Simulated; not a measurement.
# U-r2SCAN0/3-21G run of OH (SMILES [OH])

Aim: the electronic atomisation energy of OH at U-r2SCAN0/3-21G, from 3 runs. 

The results are computed with an electronic-structure code.

62 further runs of the same task are left out: 62 set aside as unsound or not needed.

**1. The system as given**

The species is OH (2 atoms), meant as a doublet with charge 0. SMILES: `[OH]`. Geometry: relaxed at GFN2-xTB.

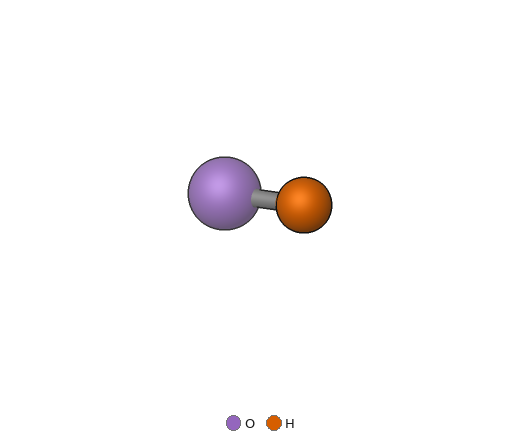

Viewed from a chosen angle; oxygen purple, hydrogen orange.

**2. The energy at U-r2SCAN0/3-21G**

The input, job.yaml:

```yaml
crystal:
  periodic: [false, false, false]
  atoms:
    - {symbol: O, position_ang: [0.411770, -0.131830, 0.212430]}
    - {symbol: H, position_ang: [-0.411770, 0.131830, -0.212430]}
basis:
  gaussian:
    orbitals: 3-21G.json
magnetization:
  spin_polarized: true
  initial_magnetization: 1
hamiltonian:
  xc: {name: r2SCAN0}
accuracy: high
```

The basis set 3-21G is read from a file made from the Basis Set Exchange's data (not shown).

Launch:

```console
$ dft run job.yaml --threads 1 --pin off --max-ram 2610MiB --events-out events.jsonl --progress --plain --runs-dir runs
```

The program printed:

```text
Warning: RAYON_NUM_THREADS=1 ignored (pool sized by the plan → 1); use --threads N
Functional definition: r2SCAN0
  name "r2SCAN0"
  parameter a = 0.25
  parameter k0 = 0.174
  parameter k1 = 0.065
  parameter a1 = 4.9479
  exchange = (1 - a)*r2scan_x(k0 = k0, k1 = k1, a1 = a1) + a*exact_x
  correlation = r2scan_c
150 factors; integrals over basis functions are off by at most 5.2e-9 eV
mean field evaluation 1: about -2047.3263 eV, gradient 1.3e1 eV
mean field evaluation 2: about -2047.5837 eV, gradient 1.0e1 eV
mean field evaluation 4: about -2047.9006 eV, gradient 2.1e-1 eV
mean field evaluation 8: about -2047.8989 eV, gradient 8.3e-3 eV
mean field evaluation 16: about -2047.8989 eV, gradient 9.3e-8 eV
mean field -2047.89893026 eV, -75.2588975713 hartree, gradient 9.3e-8 eV, S^2 0.751463; 0 other end points of the search recorded, 0 dependent functions left out
reference -2047.89893051 eV, -75.2588975805 hartree; 5, 4 occupied and 6, 7 virtual orbitals, 150 factors
Total energy: -2047.89893051 eV, -75.2588975805 hartree
```

It took 0.98 s on 1 thread of Arm Neoverse V2, shared host; peak memory 0.11 GiB.

**3. The H atom**

The input, input.yaml:

```yaml
crystal:
  periodic: [false, false, false]
  atoms:
    - symbol: H
      position_ang: [0.000000, 0.000000, 0.000000]
basis:
  gaussian:
    orbitals: 3-21G.json
magnetization:
  spin_polarized: true
  initial_magnetization: 1
hamiltonian:
  xc: {name: r2SCAN0}
accuracy: high
```

The basis set 3-21G is read from a file made from the Basis Set Exchange's data (not shown).

Run the same way, it converges to -0.49577 Eh (log not shown).

**4. The O atom, same level**

The input, in.yaml:

```yaml
crystal:
  periodic: [false, false, false]
  atoms:
    - {symbol: O, position_ang: [0.000000, 0.000000, 0.000000]}
basis:
  gaussian:
    orbitals: 3-21G.json
magnetization:
  spin_polarized: true
  initial_magnetization: 2
hamiltonian:
  xc: {name: r2SCAN0}
accuracy: high
```

The basis set 3-21G is read from a file made from the Basis Set Exchange's data (not shown).

Launch:

```console
$ dft run in.yaml --threads 1 --pin off --max-ram 2610MiB --events-out events.jsonl --progress --plain --runs-dir runs
```

The program printed:

```text
Warning: RAYON_NUM_THREADS=1 ignored (pool sized by the plan → 1); use --threads N
Functional definition: r2SCAN0
  name "r2SCAN0"
  parameter a = 0.25
  parameter k0 = 0.174
  parameter k1 = 0.065
  parameter a1 = 4.9479
  exchange = (1 - a)*r2scan_x(k0 = k0, k1 = k1, a1 = a1) + a*exact_x
  correlation = r2scan_c
42 factors; integrals over basis functions are off by at most 1.4e-9 eV
mean field evaluation 1: about -2030.6143 eV, gradient 2.8e0 eV
mean field evaluation 2: about -2030.6345 eV, gradient 8.1e-1 eV
mean field evaluation 4: about -2030.6361 eV, gradient 2.5e-1 eV
mean field evaluation 8: about -2030.6363 eV, gradient 2.3e-5 eV
mean field -2030.63633457 eV, -74.6245088807 hartree, gradient 5.9e-8 eV, S^2 2.000825; 0 other end points of the search recorded, 0 dependent functions left out
reference -2030.63633465 eV, -74.6245088835 hartree; 5, 3 occupied and 4, 6 virtual orbitals, 42 factors
Total energy: -2030.63633465 eV, -74.6245088835 hartree
```

It took 0.68 s on 1 thread of Arm Neoverse V2, shared host; peak memory 0.095 GiB.

**5. Results**

At U-r2SCAN0/3-21G:

```
                     quantity         value
       molecule: total energy  -75.25890 Eh
               molecule: ⟨S²⟩         0.751
         H atom: total energy   -0.49577 Eh
                 H atom: ⟨S²⟩         0.750
         O atom: total energy  -74.62451 Eh
                 O atom: ⟨S²⟩         2.001
electronic atomisation energy      3.772 eV
```

**Reading.** Taking the molecule apart into free atoms costs 3.77 eV (87 kcal/mol), before zero-point energy and without spin-orbit coupling. The basis has no polarisation functions, which makes bonds too weak.
